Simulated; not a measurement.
## Molecular dynamics, with input and output: ZnH2Cl2 (part 1 of 4)

- system: ZnH2Cl2
- method: RKS PBE-D4/def2-SVP

It belongs to a series of runs on one base structure; here: dynamics from the highest image of the converged band.

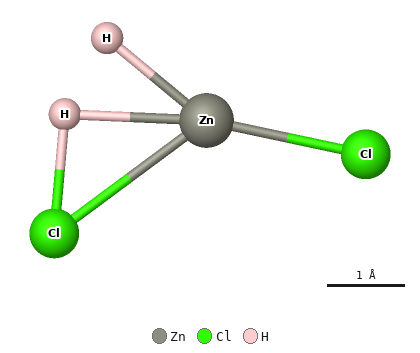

The input geometry (ball-and-stick view, seen at a tilt). Sticks mark near contacts. Bond lengths as drawn: Cl–H 1.55 Å, Cl–Zn 2.11 to 2.46 Å and H–Zn 1.68 to 1.84 Å.

Input:
```yaml
crystal:
  periodic: [false, false, false]
  atoms:
    - { symbol: Zn, position_ang: [-0.626865, 0.0, -0.125297] }
    - { symbol: Cl, position_ang: [0.210732, 0.0, 2.190041] }
    - { symbol: Cl, position_ang: [0.387853, 0.0, -1.979988] }
    - { symbol: H, position_ang: [-2.023038, 0.0, 0.803945] }
    - { symbol: H, position_ang: [-1.233582, 0.0, 1.614702] }
basis:
  gaussian: { orbitals: def2-SVP }
hamiltonian:
  xc: pbe
  dispersion: d4
md:
  timestep: 0.5
  n_steps: 200
  ensemble: nve
  temperature: 100.0
  initial_velocities: maxwell_boltzmann
  seed: 3685
```

Run on 1 thread of Arm Neoverse V1, 112 GiB of memory available, shared host.

Launched with:
```bash
dft run input.yaml --threads 1 --pin off --max-ram 2048MiB --backend cpu --events-out ev --progress --plain --runs-dir out
```

What the program printed:
```
Engine: dft, aarch64-unknown-linux-gnu
Functional definition: PBE
  parameter kappa = 0.804
  parameter beta = 0.06672455060314922
  exchange = pbe_x(kappa = kappa, mu = beta*pi^2/3)
  correlation = pbe_c(beta = beta)
864 factors; their error is unknown
mean field evaluation 1: about -73462.5133 eV, gradient 4.7e1 eV
mean field evaluation 2: about -73454.7529 eV, gradient 8.1e1 eV
mean field evaluation 4: about -73465.8058 eV, gradient 3.3e0 eV
mean field evaluation 8: about -73465.8352 eV, gradient 3.8e-2 eV
mean field evaluation 16: about -73465.7855 eV, gradient 3.9e-5 eV
mean field -73465.78545022 eV, -2699.8178183977 hartree, gradient 3.9e-5 eV, S^2 0.000000; 0 other end points of the search recorded, 0 dependent functions left out
the calculation of the forces begins
reference -73465.78549063 eV, -2699.8178198826 hartree; 33, 33 occupied and 44, 44 virtual orbitals, 864 factors
md step     0: t =     0.00 fs  T =   100.0 K  F+E_penalty+E_count = -73465.88798992 eV  E_kin = 0.038778 eV  conserved = -73465.84921192 eV  (27 SCF iters)
these checks for a lower state are left out or cut short: starts, cluster_reference, orbital_swaps, neighbouring_geometries, increment
864 factors; their error is unknown
mean field -73465.78524834 eV, -2699.8178109786 hartree, gradient 2.0e-5 eV, S^2 0.000000; 0 other end points of the search recorded, 0 dependent functions left out
the calculation of the forces begins
reference -73465.78528874 eV, -2699.8178124634 hartree; 33, 33 occupied and 44, 44 virtual orbitals, 864 factors
md step     1: t =     0.50 fs  T =    99.3 K  F+E_penalty+E_count = -73465.88773291 eV  E_kin = 0.038522 eV  conserved = -73465.84921066 eV  (21 SCF iters)
[... from here on the SCF iterations and repeated set-up lines of each step are left out, up to the last step ...]
md step     2: t =     1.00 fs  T =    97.8 K  F+E_penalty+E_count = -73465.88714066 eV  E_kin = 0.037932 eV  conserved = -73465.84920834 eV  (21 SCF iters)
md step     3: t =     1.50 fs  T =    95.5 K  F+E_penalty+E_count = -73465.88624885 eV  E_kin = 0.037044 eV  conserved = -73465.84920519 eV  (21 SCF iters)
md step     4: t =     2.00 fs  T =    92.6 K  F+E_penalty+E_count = -73465.88510830 eV  E_kin = 0.035907 eV  conserved = -73465.84920121 eV  (22 SCF iters)
md step     5: t =     2.50 fs  T =    89.2 K  F+E_penalty+E_count = -73465.88378188 eV  E_kin = 0.034585 eV  conserved = -73465.84919686 eV  (22 SCF iters)
md step     6: t =     3.00 fs  T =    85.5 K  F+E_penalty+E_count = -73465.88233948 eV  E_kin = 0.033147 eV  conserved = -73465.84919235 eV  (22 SCF iters)
md step     7: t =     3.50 fs  T =    81.7 K  F+E_penalty+E_count = -73465.88085378 eV  E_kin = 0.031666 eV  conserved = -73465.84918781 eV  (22 SCF iters)
md step     8: t =     4.00 fs  T =    77.9 K  F+E_penalty+E_count = -73465.87939621 eV  E_kin = 0.030213 eV  conserved = -73465.84918368 eV  (23 SCF iters)
md step     9: t =     4.50 fs  T =    74.4 K  F+E_penalty+E_count = -73465.87803230 eV  E_kin = 0.028852 eV  conserved = -73465.84918014 eV  (22 SCF iters)
md step    10: t =     5.00 fs  T =    71.3 K  F+E_penalty+E_count = -73465.87681836 eV  E_kin = 0.027641 eV  conserved = -73465.84917737 eV  (21 SCF iters)
md step    11: t =     5.50 fs  T =    68.7 K  F+E_penalty+E_count = -73465.87579857 eV  E_kin = 0.026623 eV  conserved = -73465.84917560 eV  (22 SCF iters)
md step    12: t =     6.00 fs  T =    66.6 K  F+E_penalty+E_count = -73465.87500239 eV  E_kin = 0.025828 eV  conserved = -73465.84917473 eV  (21 SCF iters)
md step    13: t =     6.50 fs  T =    65.2 K  F+E_penalty+E_count = -73465.87444382 eV  E_kin = 0.025269 eV  conserved = -73465.84917488 eV  (21 SCF iters)
md step    14: t =     7.00 fs  T =    64.3 K  F+E_penalty+E_count = -73465.87412056 eV  E_kin = 0.024944 eV  conserved = -73465.84917608 eV  (21 SCF iters)
md step    15: t =     7.50 fs  T =    64.0 K  F+E_penalty+E_count = -73465.87401433 eV  E_kin = 0.024836 eV  conserved = -73465.84917814 eV  (22 SCF iters)
md step    16: t =     8.00 fs  T =    64.2 K  F+E_penalty+E_count = -73465.87409263 eV  E_kin = 0.024912 eV  conserved = -73465.84918097 eV  (22 SCF iters)
md step    17: t =     8.50 fs  T =    64.8 K  F+E_penalty+E_count = -73465.87431070 eV  E_kin = 0.025126 eV  conserved = -73465.84918439 eV  (22 SCF iters)
md step    18: t =     9.00 fs  T =    65.6 K  F+E_penalty+E_count = -73465.87461472 eV  E_kin = 0.025427 eV  conserved = -73465.84918815 eV  (22 SCF iters)
md step    19: t =     9.50 fs  T =    66.4 K  F+E_penalty+E_count = -73465.87494558 eV  E_kin = 0.025754 eV  conserved = -73465.84919199 eV  (22 SCF iters)
md step    20: t =    10.00 fs  T =    67.2 K  F+E_penalty+E_count = -73465.87524320 eV  E_kin = 0.026048 eV  conserved = -73465.84919562 eV  (23 SCF iters)
md step    21: t =    10.50 fs  T =    67.7 K  F+E_penalty+E_count = -73465.87545123 eV  E_kin = 0.026253 eV  conserved = -73465.84919873 eV  (22 SCF iters)
md step    22: t =    11.00 fs  T =    67.9 K  F+E_penalty+E_count = -73465.87552168 eV  E_kin = 0.026321 eV  conserved = -73465.84920106 eV  (23 SCF iters)
md step    23: t =    11.50 fs  T =    67.6 K  F+E_penalty+E_count = -73465.87541920 eV  E_kin = 0.026217 eV  conserved = -73465.84920237 eV  (22 SCF iters)
md step    24: t =    12.00 fs  T =    66.8 K  F+E_penalty+E_count = -73465.87512464 eV  E_kin = 0.025922 eV  conserved = -73465.84920251 eV  (25 SCF iters)
md step    25: t =    12.50 fs  T =    65.6 K  F+E_penalty+E_count = -73465.87463729 eV  E_kin = 0.025436 eV  conserved = -73465.84920136 eV  (22 SCF iters)
md step    26: t =    13.00 fs  T =    63.9 K  F+E_penalty+E_count = -73465.87397594 eV  E_kin = 0.024777 eV  conserved = -73465.84919911 eV  (22 SCF iters)
md step    27: t =    13.50 fs  T =    61.8 K  F+E_penalty+E_count = -73465.87317742 eV  E_kin = 0.023982 eV  conserved = -73465.84919588 eV  (22 SCF iters)
md step    28: t =    14.00 fs  T =    59.6 K  F+E_penalty+E_count = -73465.87229387 eV  E_kin = 0.023102 eV  conserved = -73465.84919196 eV  (22 SCF iters)
md step    29: t =    14.50 fs  T =    57.2 K  F+E_penalty+E_count = -73465.87138800 eV  E_kin = 0.022200 eV  conserved = -73465.84918774 eV  (22 SCF iters)
md step    30: t =    15.00 fs  T =    55.0 K  F+E_penalty+E_count = -73465.87052706 eV  E_kin = 0.021343 eV  conserved = -73465.84918364 eV  (22 SCF iters)
md step    31: t =    15.50 fs  T =    53.1 K  F+E_penalty+E_count = -73465.86977632 eV  E_kin = 0.020596 eV  conserved = -73465.84918007 eV  (22 SCF iters)
md step    32: t =    16.00 fs  T =    51.6 K  F+E_penalty+E_count = -73465.86919274 eV  E_kin = 0.020015 eV  conserved = -73465.84917734 eV  (21 SCF iters)
md step    33: t =    16.50 fs  T =    50.7 K  F+E_penalty+E_count = -73465.86881987 eV  E_kin = 0.019644 eV  conserved = -73465.84917566 eV  (21 SCF iters)
md step    34: t =    17.00 fs  T =    50.3 K  F+E_penalty+E_count = -73465.86868467 eV  E_kin = 0.019510 eV  conserved = -73465.84917508 eV  (21 SCF iters)
md step    35: t =    17.50 fs  T =    50.6 K  F+E_penalty+E_count = -73465.86879659 eV  E_kin = 0.019621 eV  conserved = -73465.84917537 eV  (21 SCF iters)
md step    36: t =    18.00 fs  T =    51.5 K  F+E_penalty+E_count = -73465.86914960 eV  E_kin = 0.019973 eV  conserved = -73465.84917651 eV  (21 SCF iters)
md step    37: t =    18.50 fs  T =    53.0 K  F+E_penalty+E_count = -73465.86972517 eV  E_kin = 0.020547 eV  conserved = -73465.84917805 eV  (28 SCF iters)
md step    38: t =    19.00 fs  T =    55.0 K  F+E_penalty+E_count = -73465.87049785 eV  E_kin = 0.021318 eV  conserved = -73465.84917964 eV  (28 SCF iters)
md step    39: t =    19.50 fs  T =    57.4 K  F+E_penalty+E_count = -73465.87144067 eV  E_kin = 0.022260 eV  conserved = -73465.84918093 eV  (28 SCF iters)
md step    40: t =    20.00 fs  T =    60.2 K  F+E_penalty+E_count = -73465.87253062 eV  E_kin = 0.023349 eV  conserved = -73465.84918163 eV  (28 SCF iters)
md step    41: t =    20.50 fs  T =    63.4 K  F+E_penalty+E_count = -73465.87375297 eV  E_kin = 0.024571 eV  conserved = -73465.84918157 eV  (28 SCF iters)
md step    42: t =    21.00 fs  T =    66.9 K  F+E_penalty+E_count = -73465.87510439 eV  E_kin = 0.025924 eV  conserved = -73465.84918066 eV  (28 SCF iters)
md step    43: t =    21.50 fs  T =    70.7 K  F+E_penalty+E_count = -73465.87659434 eV  E_kin = 0.027415 eV  conserved = -73465.84917891 eV  (28 SCF iters)
md step    44: t =    22.00 fs  T =    75.0 K  F+E_penalty+E_count = -73465.87824510 eV  E_kin = 0.029069 eV  conserved = -73465.84917646 eV  (28 SCF iters)
md step    45: t =    22.50 fs  T =    79.7 K  F+E_penalty+E_count = -73465.88009025 eV  E_kin = 0.030917 eV  conserved = -73465.84917348 eV  (25 SCF iters)
md step    46: t =    23.00 fs  T =    85.1 K  F+E_penalty+E_count = -73465.88217214 eV  E_kin = 0.033002 eV  conserved = -73465.84917022 eV  (29 SCF iters)
md step    47: t =    23.50 fs  T =    91.2 K  F+E_penalty+E_count = -73465.88453845 eV  E_kin = 0.035372 eV  conserved = -73465.84916695 eV  (29 SCF iters)
md step    48: t =    24.00 fs  T =    98.2 K  F+E_penalty+E_count = -73465.88723812 eV  E_kin = 0.038074 eV  conserved = -73465.84916416 eV  (29 SCF iters)
md step    49: t =    24.50 fs  T =   106.1 K  F+E_penalty+E_count = -73465.89031591 eV  E_kin = 0.041154 eV  conserved = -73465.84916195 eV  (29 SCF iters)
md step    50: t =    25.00 fs  T =   115.1 K  F+E_penalty+E_count = -73465.89380781 eV  E_kin = 0.044647 eV  conserved = -73465.84916089 eV  (28 SCF iters)
md step    51: t =    25.50 fs  T =   125.3 K  F+E_penalty+E_count = -73465.89773440 eV  E_kin = 0.048573 eV  conserved = -73465.84916153 eV  (28 SCF iters)
md step    52: t =    26.00 fs  T =   136.5 K  F+E_penalty+E_count = -73465.90209403 eV  E_kin = 0.052930 eV  conserved = -73465.84916421 eV  (28 SCF iters)
md step    53: t =    26.50 fs  T =   148.8 K  F+E_penalty+E_count = -73465.90685625 eV  E_kin = 0.057687 eV  conserved = -73465.84916959 eV  (28 SCF iters)
md step    54: t =    27.00 fs  T =   161.9 K  F+E_penalty+E_count = -73465.91195416 eV  E_kin = 0.062776 eV  conserved = -73465.84917790 eV  (28 SCF iters)
md step    55: t =    27.50 fs  T =   175.6 K  F+E_penalty+E_count = -73465.91727917 eV  E_kin = 0.068090 eV  conserved = -73465.84918938 eV  (28 SCF iters)
md step    56: t =    28.00 fs  T =   189.5 K  F+E_penalty+E_count = -73465.92267851 eV  E_kin = 0.073474 eV  conserved = -73465.84920457 eV  (28 SCF iters)
md step    57: t =    28.50 fs  T =   203.0 K  F+E_penalty+E_count = -73465.92795538 eV  E_kin = 0.078733 eV  conserved = -73465.84922221 eV  (27 SCF iters)
md step    58: t =    29.00 fs  T =   215.7 K  F+E_penalty+E_count = -73465.93288123 eV  E_kin = 0.083640 eV  conserved = -73465.84924114 eV  (27 SCF iters)
md step    59: t =    29.50 fs  T =   226.8 K  F+E_penalty+E_count = -73465.93721502 eV  E_kin = 0.087957 eV  conserved = -73465.84925824 eV  (28 SCF iters)
md step    60: t =    30.00 fs  T =   235.9 K  F+E_penalty+E_count = -73465.94074068 eV  E_kin = 0.091468 eV  conserved = -73465.84927230 eV  (27 SCF iters)
md step    61: t =    30.50 fs  T =   242.5 K  F+E_penalty+E_count = -73465.94330636 eV  E_kin = 0.094027 eV  conserved = -73465.84927897 eV  (27 SCF iters)
md step    62: t =    31.00 fs  T =   246.5 K  F+E_penalty+E_count = -73465.94487701 eV  E_kin = 0.095602 eV  conserved = -73465.84927525 eV  (28 SCF iters)
md step    63: t =    31.50 fs  T =   248.4 K  F+E_penalty+E_count = -73465.94557481 eV  E_kin = 0.096315 eV  conserved = -73465.84925973 eV  (25 SCF iters)
md step    64: t =    32.00 fs  T =   248.8 K  F+E_penalty+E_count = -73465.94569501 eV  E_kin = 0.096461 eV  conserved = -73465.84923381 eV  (27 SCF iters)
md step    65: t =    32.50 fs  T =   248.8 K  F+E_penalty+E_count = -73465.94567986 eV  E_kin = 0.096477 eV  conserved = -73465.84920243 eV  (27 SCF iters)
md step    66: t =    33.00 fs  T =   249.8 K  F+E_penalty+E_count = -73465.94604174 eV  E_kin = 0.096869 eV  conserved = -73465.84917293 eV  (27 SCF iters)
md step    67: t =    33.50 fs  T =   253.0 K  F+E_penalty+E_count = -73465.94724759 eV  E_kin = 0.098094 eV  conserved = -73465.84915367 eV  (27 SCF iters)
md step    68: t =    34.00 fs  T =   259.0 K  F+E_penalty+E_count = -73465.94959286 eV  E_kin = 0.100442 eV  conserved = -73465.84915123 eV  (27 SCF iters)
md step    69: t =    34.50 fs  T =   268.0 K  F+E_penalty+E_count = -73465.95310745 eV  E_kin = 0.103940 eV  conserved = -73465.84916743 eV  (27 SCF iters)
md step    70: t =    35.00 fs  T =   279.4 K  F+E_penalty+E_count = -73465.95753206 eV  E_kin = 0.108333 eV  conserved = -73465.84919864 eV  (28 SCF iters)
md step    71: t =    35.50 fs  T =   291.8 K  F+E_penalty+E_count = -73465.96237729 eV  E_kin = 0.113141 eV  conserved = -73465.84923667 eV  (28 SCF iters)
md step    72: t =    36.00 fs  T =   303.7 K  F+E_penalty+E_count = -73465.96704892 eV  E_kin = 0.117777 eV  conserved = -73465.84927199 eV  (28 SCF iters)
md step    73: t =    36.50 fs  T =   313.8 K  F+E_penalty+E_count = -73465.97099664 eV  E_kin = 0.121700 eV  conserved = -73465.84929637 eV  (28 SCF iters)
md step    74: t =    37.00 fs  T =   321.2 K  F+E_penalty+E_count = -73465.97384148 eV  E_kin = 0.124537 eV  conserved = -73465.84930486 eV  (28 SCF iters)
md step    75: t =    37.50 fs  T =   325.3 K  F+E_penalty+E_count = -73465.97545041 eV  E_kin = 0.126153 eV  conserved = -73465.84929742 eV  (27 SCF iters)
md step    76: t =    38.00 fs  T =   326.6 K  F+E_penalty+E_count = -73465.97594433 eV  E_kin = 0.126668 eV  conserved = -73465.84927665 eV  (26 SCF iters)
md step    77: t =    38.50 fs  T =   326.0 K  F+E_penalty+E_count = -73465.97565412 eV  E_kin = 0.126406 eV  conserved = -73465.84924789 eV  (27 SCF iters)
md step    78: t =    39.00 fs  T =   324.5 K  F+E_penalty+E_count = -73465.97503942 eV  E_kin = 0.125823 eV  conserved = -73465.84921686 eV  (27 SCF iters)
md step    79: t =    39.50 fs  T =   323.4 K  F+E_penalty+E_count = -73465.97459531 eV  E_kin = 0.125406 eV  conserved = -73465.84918940 eV  (27 SCF iters)
md step    80: t =    40.00 fs  T =   323.9 K  F+E_penalty+E_count = -73465.97476056 eV  E_kin = 0.125590 eV  conserved = -73465.84917019 eV  (24 SCF iters)
md step    81: t =    40.50 fs  T =   326.7 K  F+E_penalty+E_count = -73465.97584030 eV  E_kin = 0.126678 eV  conserved = -73465.84916272 eV  (24 SCF iters)
md step    82: t =    41.00 fs  T =   332.1 K  F+E_penalty+E_count = -73465.97794913 eV  E_kin = 0.128780 eV  conserved = -73465.84916913 eV  (24 SCF iters)
md step    83: t =    41.50 fs  T =   339.9 K  F+E_penalty+E_count = -73465.98097929 eV  E_kin = 0.131790 eV  conserved = -73465.84918961 eV  (24 SCF iters)
md step    84: t =    42.00 fs  T =   349.1 K  F+E_penalty+E_count = -73465.98460090 eV  E_kin = 0.135379 eV  conserved = -73465.84922189 eV  (24 SCF iters)
md step    85: t =    42.50 fs  T =   358.6 K  F+E_penalty+E_count = -73465.98830188 eV  E_kin = 0.139041 eV  conserved = -73465.84926098 eV  (24 SCF iters)
md step    86: t =    43.00 fs  T =   366.6 K  F+E_penalty+E_count = -73465.99147325 eV  E_kin = 0.142174 eV  conserved = -73465.84929875 eV  (24 SCF iters)
md step    87: t =    43.50 fs  T =   371.9 K  F+E_penalty+E_count = -73465.99354061 eV  E_kin = 0.144216 eV  conserved = -73465.84932450 eV  (24 SCF iters)
md step    88: t =    44.00 fs  T =   373.4 K  F+E_penalty+E_count = -73465.99412793 eV  E_kin = 0.144800 eV  conserved = -73465.84932794 eV  (24 SCF iters)
md step    89: t =    44.50 fs  T =   371.1 K  F+E_penalty+E_count = -73465.99321524 eV  E_kin = 0.143913 eV  conserved = -73465.84930235 eV  (24 SCF iters)
md step    90: t =    45.00 fs  T =   366.2 K  F+E_penalty+E_count = -73465.99123498 eV  E_kin = 0.141986 eV  conserved = -73465.84924894 eV  (24 SCF iters)
md step    91: t =    45.50 fs  T =   360.7 K  F+E_penalty+E_count = -73465.98904375 eV  E_kin = 0.139864 eV  conserved = -73465.84917941 eV  (24 SCF iters)
md step    92: t =    46.00 fs  T =   357.5 K  F+E_penalty+E_count = -73465.98773433 eV  E_kin = 0.138620 eV  conserved = -73465.84911446 eV  (24 SCF iters)
md step    93: t =    46.50 fs  T =   359.1 K  F+E_penalty+E_count = -73465.98831548 eV  E_kin = 0.139238 eV  conserved = -73465.84907705 eV  (24 SCF iters)
md step    94: t =    47.00 fs  T =   366.9 K  F+E_penalty+E_count = -73465.99136230 eV  E_kin = 0.142279 eV  conserved = -73465.84908285 eV  (24 SCF iters)
md step    95: t =    47.50 fs  T =   380.8 K  F+E_penalty+E_count = -73465.99678111 eV  E_kin = 0.147648 eV  conserved = -73465.84913271 eV  (23 SCF iters)
md step    96: t =    48.00 fs  T =   398.6 K  F+E_penalty+E_count = -73466.00379985 eV  E_kin = 0.154588 eV  conserved = -73465.84921152 eV  (25 SCF iters)
md step    97: t =    48.50 fs  T =   417.5 K  F+E_penalty+E_count = -73466.01119833 eV  E_kin = 0.161903 eV  conserved = -73465.84929509 eV  (25 SCF iters, 3 dispersion substeps)
md step    98: t =    49.00 fs  T =   434.1 K  F+E_penalty+E_count = -73466.01768157 eV  E_kin = 0.168322 eV  conserved = -73465.84935939 eV  (25 SCF iters, 3 dispersion substeps)
md step    99: t =    49.50 fs  T =   445.8 K  F+E_penalty+E_count = -73466.02225045 eV  E_kin = 0.172862 eV  conserved = -73465.84938894 eV  (25 SCF iters, 3 dispersion substeps)
md step   100: t =    50.00 fs  T =   451.5 K  F+E_penalty+E_count = -73466.02444451 eV  E_kin = 0.175064 eV  conserved = -73465.84938025 eV  (25 SCF iters, 3 dispersion substeps)
md step   101: t =    50.50 fs  T =   451.5 K  F+E_penalty+E_count = -73466.02440434 eV  E_kin = 0.175065 eV  conserved = -73465.84933965 eV  (25 SCF iters, 3 dispersion substeps)
md step   102: t =    51.00 fs  T =   447.4 K  F+E_penalty+E_count = -73466.02277551 eV  E_kin = 0.173495 eV  conserved = -73465.84928003 eV  (24 SCF iters, 3 dispersion substeps)
md step   103: t =    51.50 fs  T =   441.7 K  F+E_penalty+E_count = -73466.02051121 eV  E_kin = 0.171295 eV  conserved = -73465.84921579 eV  (25 SCF iters, 3 dispersion substeps)
md step   104: t =    52.00 fs  T =   437.1 K  F+E_penalty+E_count = -73466.01864169 eV  E_kin = 0.169482 eV  conserved = -73465.84916013 eV  (24 SCF iters, 3 dispersion substeps)
md step   105: t =    52.50 fs  T =   435.6 K  F+E_penalty+E_count = -73466.01805956 eV  E_kin = 0.168936 eV  conserved = -73465.84912373 eV  (24 SCF iters, 3 dispersion substeps)
md step   106: t =    53.00 fs  T =   439.0 K  F+E_penalty+E_count = -73466.01935038 eV  E_kin = 0.170238 eV  conserved = -73465.84911280 eV  (24 SCF iters, 3 dispersion substeps)
md step   107: t =    53.50 fs  T =   447.6 K  F+E_penalty+E_count = -73466.02268909 eV  E_kin = 0.173560 eV  conserved = -73465.84912948 eV  (23 SCF iters, 3 dispersion substeps)
md step   108: t =    54.00 fs  T =   460.7 K  F+E_penalty+E_count = -73466.02780958 eV  E_kin = 0.178639 eV  conserved = -73465.84917093 eV  (24 SCF iters, 3 dispersion substeps)
md step   109: t =    54.50 fs  T =   476.6 K  F+E_penalty+E_count = -73466.03405643 eV  E_kin = 0.184828 eV  conserved = -73465.84922832 eV  (25 SCF iters, 3 dispersion substeps)
md step   110: t =    55.00 fs  T =   493.2 K  F+E_penalty+E_count = -73466.04052443 eV  E_kin = 0.191236 eV  conserved = -73465.84928841 eV  (25 SCF iters, 3 dispersion substeps)
md step   111: t =    55.50 fs  T =   507.9 K  F+E_penalty+E_count = -73466.04627267 eV  E_kin = 0.196938 eV  conserved = -73465.84933489 eV  (24 SCF iters, 3 dispersion substeps)
```

Time and hardware: the PBE-D4/def2-SVP dynamics run behind this (5 atoms in its input) needed 7.4 min of wall time on one thread of Arm Neoverse V1. The machine was shared with other jobs. The program was a development build.
